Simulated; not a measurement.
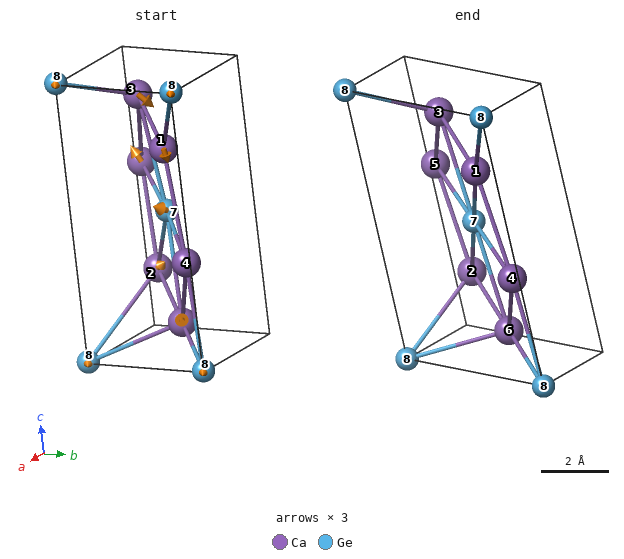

The structure of crystalline Ca3Ge (built on the BiF3 (D0_3)_225 type) (coarse preliminary run) before (left) and after (right) a relaxation, at one scale. The orange arrows give the displacements (the part carried along by the change of the cell is left out), magnified 3 times.

A ball-and-stick model of the cell of the calculation, reduced to other axes, seen from a free direction. Lengths and directions refer to the drawn axes.

The calculation used DFT PBE, scalar-relativistic, plane waves, PAW.

Input file:
```yaml
crystal:
  lattice:
    - [0.0014736209, 3.9905330779, 3.869619569]
    - [3.8990392802, 3.9924556052, -0.0004489065]
    - [-3.9213780887, 8.0076989254, -3.8977259596]
  atoms:
    - { symbol: Ca, position: [0.7441887667, 0.7603511082, 0.7613880067] }
    - { symbol: Ca, position: [0.2627672824, 0.2465682261, 0.2473716897] }
    - { symbol: Ca, position: [0.3706850965, 0.3971949635, 0.893888023] }
    - { symbol: Ca, position: [0.868844134, 0.8727481817, 0.3721604229] }
    - { symbol: Ca, position: [0.1346232835, 0.1240879889, 0.6086124566] }
    - { symbol: Ca, position: [0.5784387643, 0.6488292437, 0.1203631777] }
    - { symbol: Ge, position: [0.5270940732, 0.4649269285, 0.4921243907] }
    - { symbol: Ge, position: [0.0133585995, -0.0147066407, 0.0040918328] }
basis:
  ecutwfc: 420
kpoints:
  mp_grid: { grid: [6, 6, 6] }
hamiltonian:
  xc: pbe
scf:
  occupations: { method: gaussian, width: 0.1 }
output:
  forces: true
  stress: true
  eigenvalues: true
relax:
  adjacent_minimum: "off"
  f_tol: 0.015
  max_steps: 120
  cell: { stress_tol: 0.15 }
```

Command:
```bash
dft run input.yaml --threads 1 --pin off --max-ram 2560MiB --backend cpu --events-out ev --progress --plain --runs-dir out
```

What changed between the two?

Answer. The run was cut off at its time limit before the relaxation converged, so the last structure is only a point on the way. Ca3 moves most relative to the cell: 0.21 Å along [−2 3 −2]. By element the largest moves are Ca 0.21 Å, Ge 0.19 Å. The drawn cell changes as follows: a 5.493 → 4.929 Å (−10.3 %), b 5.559 → 5.913 Å (+6.4 %), c 9.584 → 9.150 Å (−4.5 %), α 74.7° → 88.1°, β 73.7° → 74.1°, γ 60.7° → 65.2°; the volume changes by −4.2 %. Among the contacts that change: Ca3–Ca6 3.649 → 4.627 Å, Ca1–Ge7 4.086 → 3.441 Å, Ca3–Ca5 4.082 → 3.495 Å, Ca2–Ge7 4.009 → 3.425 Å. Within 0.06 Å the space group is P1 at the start and C2/m at the end; at a tighter tolerance small leftover displacements or strains of the cell lower it. The energy falls by 0.649 eV per cell of the calculation in 5 geometry steps. Largest force component: 0.57 eV/Å at the start, 0.027 eV/Å at the end. Pressure: 0.19 GPa at the start and 0.25 GPa at the end.

The PBE cell relaxation behind this (8 atoms in its input) was stopped at its time limit after 14 min of wall time on one thread of Arm Neoverse V2, with a peak memory of 1.2 GiB. The host was shared, so the time is rough. The program was a development build.
